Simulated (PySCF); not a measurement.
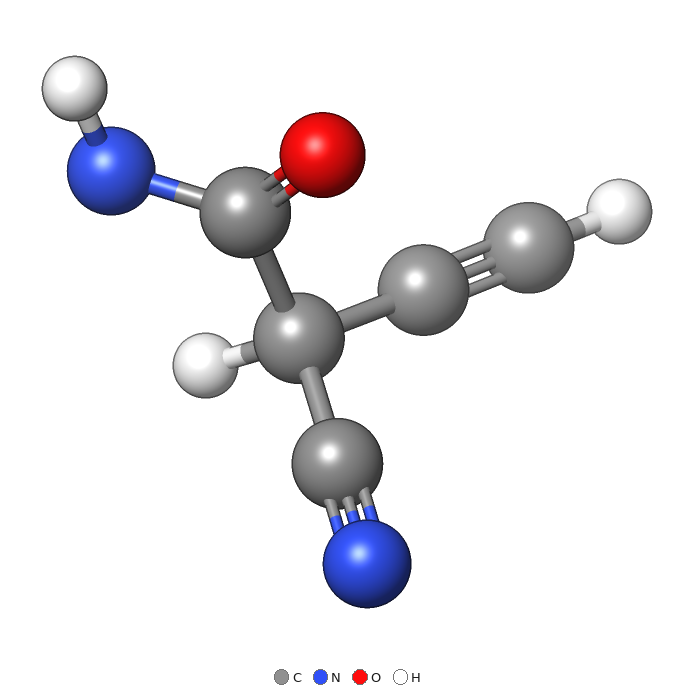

The species is neutral and a spin doublet. Computed geometry: GFN2-xTB optimisation. No frequency run is at hand to confirm it as a minimum. Method: UKS B3LYP, pcH-1 on C H N O, non-relativistic (PySCF 2.14.0).

**What is the ⟨S²⟩ of the determinant?**

0.776.

**What is the isotropic g value?**

2.01905.

The run warned: orbitally degenerate or nearly so: second-order g, spin-orbit hyperfine and D do not apply.

The PySCF run behind this (11 atoms in its input) took 57 s of wall time on one thread of Arm Neoverse V2, with a peak memory of 0.9 GiB. The host was shared with other jobs, which can slow a run.
